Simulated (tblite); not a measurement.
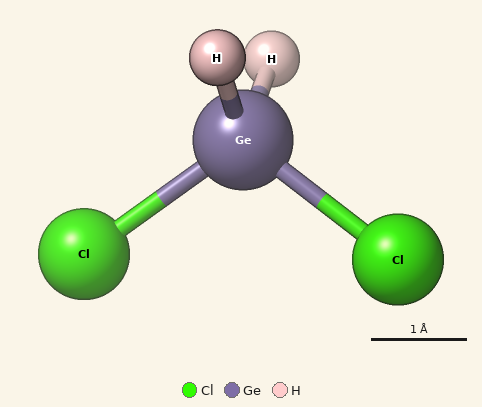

Fig. 1: The starting structure (ball-and-stick view, seen at a tilt). Sticks mark near contacts.

Molecular dynamics, with input and output: GeH2Cl2

- system: GeH2Cl2 (dichlorogermane), SMILES [Cl][GeH2][Cl]
- method: GFN2-xTB Langevin dynamics, gas phase (tblite 0.8.0)

Input file
```
{"job": {"dt": 1.5, "steps": 8000, "equilibration": 400, "friction": 0.005, "h_mass": 4.0, "temperature": 250, "xc": "GFN2-xTB", "basis": "xTB", "kind": "md"}, "charge": 0, "multiplicity": 1}
Cl     1.728910    -1.033883    -0.133802
Ge     0.003446     0.150329     0.000789
Cl    -1.665675    -1.115109    -0.101691
H     -0.001325     0.886141     1.323086
H     -0.030868     1.123932    -1.157124
```

The first line tells a small driver script what to run in tblite; the rest is the geometry in Å.

Launch command:
```bash
OMP_NUM_THREADS=1 python <driver script> task.json out
```

Output
```
t/fs     T/K   E - E0/eV
     0.0    181.5     0.0000
   525.0    361.1     0.2503
  1050.0    274.3     0.0875
  1575.0    250.1     0.0600
  2100.0    204.6     0.0307
  2625.0    313.8     0.0928
  3150.0    380.5     0.1662
  3675.0    176.9     0.0962
  4200.0    228.4     0.0598
  4725.0    261.9     0.0779
  5250.0    233.3     0.0509
  5775.0    110.0     0.0875
  6300.0    155.0     0.0766
  6825.0    359.1     0.0654
  7350.0    256.1     0.1368
  7875.0    225.9     0.1225
  8400.0    247.1     0.0961
  8925.0    222.9     0.0509
  9450.0    195.1     0.0708
  9975.0    235.2     0.0488
 10500.0    198.5     0.0466
 11025.0    336.6     0.1888
 11550.0    452.4     0.0719
 12075.0    363.2     0.0858
 12600.0    389.4     0.1406
```

Trajectory as extended XYZ (Å, eV, eV/Å), 25 frames, from step=0 to step=8400
```
5
Properties=species:S:1:pos:R:3:forces:R:3 step=0 time_fs=0.0 energy=-330.39388 temperature=181.5
Cl    1.7289   -1.0339   -0.1338    0.0010   0.0010   0.0010
Ge    0.0034    0.1503    0.0008    0.0000  -0.0010  -0.0020
Cl   -1.6657   -1.1151   -0.1017    0.0000   0.0020   0.0010
H    -0.0013    0.8861    1.3231    0.0000  -0.0020   0.0010
H    -0.0309    1.1239   -1.1571    0.0000   0.0000  -0.0010
5
Properties=species:S:1:pos:R:3:forces:R:3 step=350 time_fs=525.0 energy=-330.14356 temperature=361.1
Cl    1.8742   -0.8683    0.9196    1.8310  -0.8180   0.5040
Ge    0.0925   -0.1371    0.4288   -0.4120   2.5170   0.3360
Cl   -1.1152   -1.6503   -0.0412   -1.1630  -1.2170  -0.3400
H    -0.3476    0.7489    1.6814   -0.0470  -0.4240  -0.6670
H     0.3238    0.7816   -0.7824   -0.2100  -0.0570   0.1670
5
Properties=species:S:1:pos:R:3:forces:R:3 step=700 time_fs=1050.0 energy=-330.30634 temperature=274.3
Cl    1.0914   -1.1551    1.9418   -0.0380  -0.3480   0.2410
Ge    0.5828    0.6349    1.0139   -0.7500  -0.0460   0.4000
Cl   -0.9387    0.1725   -0.3856    0.3140   0.1300   0.0100
H    -0.0615    1.5961    2.0261    0.2000  -0.1360  -0.1810
H     1.9073    1.0986    0.5519    0.2740   0.4000  -0.4700
5
Properties=species:S:1:pos:R:3:forces:R:3 step=1050 time_fs=1575.0 energy=-330.33392 temperature=250.1
Cl    1.1025   -1.3354    0.5215   -0.3620   0.4000   0.1510
Ge    0.0193    0.0678    1.7155   -0.0820   0.2340  -0.4240
Cl   -1.9545    0.5034    0.9857    0.5940  -0.2490   0.0940
H    -0.0902   -0.5481    3.0726   -0.0780  -0.0940   0.2630
H     0.7582    1.4149    1.7954   -0.0710  -0.2910  -0.0840
5
Properties=species:S:1:pos:R:3:forces:R:3 step=1400 time_fs=2100.0 energy=-330.36320 temperature=204.6
Cl    0.6048   -0.2353   -0.1809   -0.3160  -0.0760   0.3560
Ge   -0.5476   -0.4266    1.6195    0.3780   0.1860  -0.7460
Cl   -2.5716   -0.4834    1.1537   -0.1930  -0.0210  -0.0880
H    -0.1419   -1.6954    2.2779    0.0860  -0.2640   0.2190
H    -0.2607    0.8009    2.4141    0.0460   0.1750   0.2590
5
Properties=species:S:1:pos:R:3:forces:R:3 step=1750 time_fs=2625.0 energy=-330.30110 temperature=313.8
Cl   -0.0328    0.0818   -0.2200   -0.2990  -0.0480   0.5550
Ge   -1.1310   -0.2734    1.5942    0.1780   0.5760   0.1880
Cl   -3.1041   -0.7643    1.0382    0.1700   0.0320   0.0570
H    -0.4797   -1.4432    2.3571   -0.1150   0.1870  -0.1480
H    -1.1677    1.0348    2.5655    0.0660  -0.7470  -0.6530
5
Properties=species:S:1:pos:R:3:forces:R:3 step=2100 time_fs=3150.0 energy=-330.22772 temperature=380.5
Cl   -0.3838    0.4794   -0.3787   -0.5600  -0.7880   0.7470
Ge   -1.4658   -0.7649    1.1034   -0.4810   1.0470  -1.5330
Cl   -2.9892   -1.8990    0.1482    0.4720   0.0890   0.0790
H    -0.5402   -1.5229    1.9165    0.7210  -0.7100   0.4080
H    -2.2323    0.1815    1.9488   -0.1520   0.3630   0.2980
5
Properties=species:S:1:pos:R:3:forces:R:3 step=2450 time_fs=3675.0 energy=-330.29770 temperature=176.9
Cl   -1.8418    0.9944   -0.5006    0.0890  -0.6460   0.5560
Ge   -1.7083   -0.6069    0.9787    0.4380   0.6970  -0.1500
Cl   -2.5959   -2.3076    0.1433   -0.0330   0.0380   0.0630
H    -0.1765   -0.9288    1.2785   -0.7420   0.1970  -0.1020
H    -2.4544   -0.0740    2.2438    0.2470  -0.2870  -0.3670
5
Properties=species:S:1:pos:R:3:forces:R:3 step=2800 time_fs=4200.0 energy=-330.33407 temperature=228.4
Cl   -2.1424    1.2434    0.3175   -0.1320   0.1590  -0.0210
Ge   -1.2097   -0.5780    0.7645   -0.3660   0.5610   0.2910
Cl   -2.3025   -2.0848   -0.0818   -0.4550  -0.6030  -0.2780
H     0.0871   -0.5340    0.0945    0.8110  -0.0380  -0.1660
H    -1.1948   -0.7148    2.2538    0.1420  -0.0780   0.1740
5
Properties=species:S:1:pos:R:3:forces:R:3 step=3150 time_fs=4725.0 energy=-330.31594 temperature=261.9
Cl   -1.7266    0.9626    0.7947    0.2140  -0.5910  -0.0650
Ge   -0.7791   -0.9678    0.4769   -0.1510   1.4300   0.2470
Cl   -2.2466   -2.3859    0.4580   -0.4170  -0.5070   0.0250
H    -0.1159   -0.8222   -0.8426    0.2200  -0.1310  -0.3560
H     0.2006   -1.0961    1.5990    0.1320  -0.2010   0.1490
5
Properties=species:S:1:pos:R:3:forces:R:3 step=3500 time_fs=5250.0 energy=-330.34302 temperature=233.3
Cl   -2.1041   -0.3464    1.5077    0.1080   0.0730  -0.4310
Ge   -1.1149   -0.7185   -0.3462    0.2380  -0.0190   0.6800
Cl   -1.1390   -2.8127   -0.4996    0.1090   0.0890  -0.1090
H    -1.7415   -0.0972   -1.5486   -0.3590   0.0960  -0.1830
H     0.2883   -0.1121   -0.2394   -0.0960  -0.2390   0.0430
5
Properties=species:S:1:pos:R:3:forces:R:3 step=3850 time_fs=5775.0 energy=-330.30643 temperature=110.0
Cl   -2.1793   -0.5950    1.7556    0.0200   0.1020  -0.1750
Ge   -1.2558   -0.2747   -0.1184    0.3760  -0.8930   0.5880
Cl    0.1630   -1.8463   -0.3327    0.0560   0.2350   0.1160
H    -2.1616   -0.6316   -1.2219   -0.5240   0.2680  -0.4020
H    -0.5867    1.0515   -0.1042    0.0730   0.2880  -0.1270
5
Properties=species:S:1:pos:R:3:forces:R:3 step=4200 time_fs=6300.0 energy=-330.31728 temperature=155.0
Cl   -2.7714   -0.8696    1.3553   -0.5630  -0.3140   0.1330
Ge   -0.9496   -0.2071    0.6935    0.6120   0.6300  -0.9590
Cl    0.5326   -1.6541    1.0112   -0.0030  -0.0340   0.1260
H    -0.9166    0.0788   -0.8837   -0.1490  -0.1090   0.8060
H    -0.6679    1.0974    1.4479    0.1040  -0.1740  -0.1060
5
Properties=species:S:1:pos:R:3:forces:R:3 step=4550 time_fs=6825.0 energy=-330.32852 temperature=359.1
Cl   -2.6631   -1.3854   -0.4601    0.4360   0.0200   0.2190
Ge   -0.9706   -0.5034    0.4868    0.0020   0.5910  -0.5440
Cl    0.0059   -1.7387    1.8442   -0.1200  -0.1890   0.1350
H     0.1196   -0.0625   -0.5252   -0.3400  -0.2220   0.0740
H    -1.4777    0.7924    1.1238    0.0220  -0.2000   0.1150
5
Properties=species:S:1:pos:R:3:forces:R:3 step=4900 time_fs=7350.0 energy=-330.25711 temperature=256.1
Cl   -2.1034   -1.6156   -1.4002    0.1540   0.2530  -0.1770
Ge   -0.7485   -0.9156    0.0509    0.3390  -0.2370   0.0790
Cl   -1.4583   -2.0194    1.7222    0.3870   0.0960  -0.0260
H     0.7690   -1.1501   -0.4241   -0.8030  -0.0390   0.3230
H    -0.8783    0.5539    0.4510   -0.0780  -0.0720  -0.2000
5
Properties=species:S:1:pos:R:3:forces:R:3 step=5250 time_fs=7875.0 energy=-330.27142 temperature=225.9
Cl   -1.4776   -2.0876   -0.9651   -0.2790  -0.7660  -0.5270
Ge   -1.1348   -0.7486    0.5387    0.5980   0.3160   0.6190
Cl   -0.8967   -1.6976    2.4488   -0.0800   0.1570  -0.4730
H     0.2481   -0.1776    0.1064   -0.5340   0.1810   0.3520
H    -2.3615    0.1521    0.6101    0.2960   0.1130   0.0290
5
Properties=species:S:1:pos:R:3:forces:R:3 step=5600 time_fs=8400.0 energy=-330.29774 temperature=247.1
Cl   -1.8662   -1.4907   -1.3307   -0.2280  -0.3050  -0.4970
Ge   -1.3284   -0.3576    0.2917    0.1830   1.4110   0.1260
Cl   -0.7877   -1.6803    1.7967    0.1490  -0.0610   0.2050
H    -0.2135    0.6796   -0.1641   -0.2430  -0.6110   0.2590
H    -2.4627    0.5975    0.7774    0.1390  -0.4340  -0.0930
5
Properties=species:S:1:pos:R:3:forces:R:3 step=5950 time_fs=8925.0 energy=-330.34294 temperature=222.9
Cl   -1.9288   -1.6962   -1.6087   -0.4000  -0.4410  -0.3320
Ge   -0.4138   -0.8802   -0.4983    0.1660   0.9080   0.4190
Cl   -0.5476   -1.4296    1.5113   -0.0880  -0.1650   0.1550
H     0.9701   -1.2058   -0.9531    0.1940  -0.1570  -0.2270
H    -0.6411    0.6332   -0.5480    0.1280  -0.1450  -0.0150
5
Properties=species:S:1:pos:R:3:forces:R:3 step=6300 time_fs=9450.0 energy=-330.32311 temperature=195.1
Cl   -2.6708   -0.6047   -1.0670    0.6050   0.0970   0.1460
Ge   -0.5417   -0.5976   -0.7313   -0.8630  -0.2090  -0.4670
Cl   -0.1000   -2.4761    0.0396    0.1350  -0.2000  -0.0610
H     0.1038   -0.2307   -2.0397    0.0980  -0.2070  -0.1730
H    -0.0982    0.3925    0.2578    0.0240   0.5190   0.5540
5
Properties=species:S:1:pos:R:3:forces:R:3 step=6650 time_fs=9975.0 energy=-330.34505 temperature=235.2
Cl   -2.9356   -0.2912    0.3550    0.3120  -0.2060   0.0040
Ge   -0.9126   -0.8882    0.0245   -0.5400  -0.2560   0.4930
Cl   -0.7842   -3.0066   -0.0979   -0.0520   0.3540   0.1010
H    -0.5881   -0.3527   -1.3189    0.3070   0.2160  -0.2920
H    -0.1034   -0.3583    1.2117   -0.0280  -0.1080  -0.3050
5
Properties=species:S:1:pos:R:3:forces:R:3 step=7000 time_fs=10500.0 energy=-330.34726 temperature=198.5
Cl   -2.9641   -0.1430    0.2911   -0.4970   0.0330   0.3420
Ge   -1.5779   -0.8473   -1.0636    0.0880   0.0310  -0.3530
Cl   -1.2622   -2.9057   -0.7730   -0.0070   0.1540  -0.0330
H    -2.0493   -0.5352   -2.4771   -0.0060  -0.1660   0.0670
H    -0.3777   -0.0048   -0.7716    0.4220  -0.0520  -0.0230
5
Properties=species:S:1:pos:R:3:forces:R:3 step=7350 time_fs=11025.0 energy=-330.20507 temperature=336.6
Cl   -1.3605    1.1082   -0.5757   -0.1970  -0.3630  -0.0690
Ge   -2.6607   -0.4839   -1.1357    0.1210   0.6140  -0.9610
Cl   -2.2042   -2.2874   -0.3459    0.5680  -1.1170   0.8260
H    -4.0416   -0.2343   -0.6095   -0.2290   0.2970  -0.1910
H    -2.4995   -0.8484   -2.6480   -0.2630   0.5690   0.3950
5
Properties=species:S:1:pos:R:3:forces:R:3 step=7700 time_fs=11550.0 energy=-330.32201 temperature=452.4
Cl   -0.9318    0.6294   -0.9365   -0.7560   0.0070  -0.1160
Ge   -3.0499    0.5241   -1.4213    1.1100   0.2220  -0.5070
Cl   -3.5961   -1.4586   -1.1785   -0.1000  -0.2720  -0.1040
H    -3.8566    1.3259   -0.4722   -0.1900   0.3310   0.2950
H    -3.1669    1.0780   -2.8719   -0.0640  -0.2880   0.4320
5
Properties=species:S:1:pos:R:3:forces:R:3 step=8050 time_fs=12075.0 energy=-330.30806 temperature=363.2
Cl   -0.9940    2.1398   -1.1873   -0.1450  -0.0940   0.0060
Ge   -2.8328    1.2197   -1.6544   -0.5420   0.2670   0.5070
Cl   -2.5240   -0.8443   -1.8880   -0.0080   0.0400   0.1380
H    -3.9417    1.5750   -0.5043    0.7250  -0.2950  -0.7020
H    -3.3144    1.7248   -3.0041   -0.0290   0.0820   0.0510
5
Properties=species:S:1:pos:R:3:forces:R:3 step=8400 time_fs=12600.0 energy=-330.25329 temperature=389.4
Cl   -1.3809    2.3219   -2.0507   -0.6640  -0.2310  -0.0400
Ge   -3.2318    1.4650   -2.7271   -0.0300   0.6440  -0.9720
Cl   -2.9796   -0.5922   -2.8881    0.0860  -0.1850   0.0320
H    -4.5529    1.7143   -1.9999    0.2950   0.0780   0.3320
H    -3.5375    2.0694   -4.1859    0.3120  -0.3050   0.6480
```

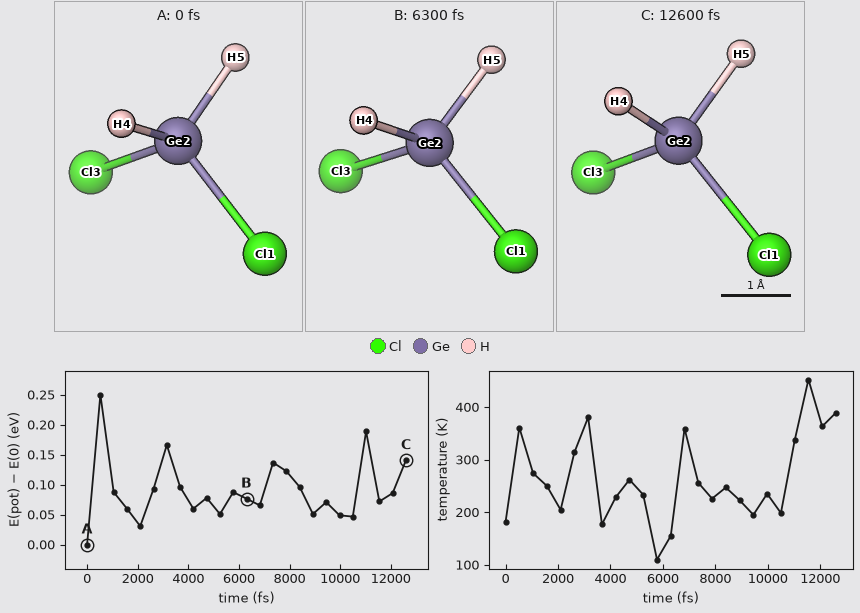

Fig. 2: Frames of the molecular dynamics (ball-and-stick, seen at a tilt) above the curves, on which the letters mark them. The trajectory kept here has 25 frames over 12600 fs. The temperature starts at 182 K, ranges from 110 to 452 K and averages 280 K over the second half. The potential energy ends 0.141 eV above its first value. After an unweighted best fit of the last frame on the first, the root-mean-square displacement is 0.11 Å.

Results in brief

```csv
quantity,value
outcome,finished
mean temperature over the second half,280 K
trajectory,"25 frames kept, 12600 fs"
hardware,"1 CPU thread, shared host"
wall time,15 s
peak memory,0.33 GiB
```

Hardware used: one thread of AMD EPYC 9B45. The machine was shared with other jobs.
